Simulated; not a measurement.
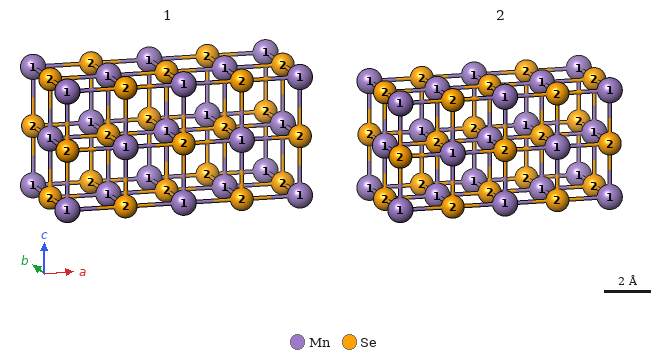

Two geometries of crystalline MnSe (a generated structure, set up in Fm-3m), drawn at one scale. One is the start of a relaxation, the other its converged end. The picture is a ball-and-stick view of the conventional cell (4 times the calculation's cell), repeated 2 × 1 × 1 with one cell outlined, seen slightly off an axis. Lengths and directions refer to the drawn axes.

These are results of DFT, PBE, PAW with the program's default frozen-core files, scalar-relativistic, not measurements. Set-up: plane-wave cutoff 420 eV; k-point mesh 15 × 15 × 15; occupations fermi dirac; smearing width 0.05 eV; collinear spin; cell and atoms relaxed; force threshold 0.005 eV/Å; at most 80 steps.

Q: Which of the two is the end point?

A: Structure 1 is the relaxed one. Case: cell and atoms relaxed from a first guess. Over 6 accepted moves (8 points after the start) the energy falls by 387 meV per atom. All forces vanish by symmetry, so only the cell relaxes. Pressure: 30.15 GPa at the start and 0.01 GPa at the end. The SCF was repeated twice at an unchanged geometry on a basis and grid sized afresh for the cell, which shifted the energy by 6.2 meV per atom at most. No atom moves by more than 0.005 Å relative to the cell. The drawn cell changes as follows: a = b = c 4.843 → 5.379 Å (+11.1 %); the volume changes by +37.1 %. Some distances before and after: Mn1–Se2 2.421 → 2.690 Å. The space group stays Fm-3m (No. 225). The run took roughly 40 core-seconds on a shared host.
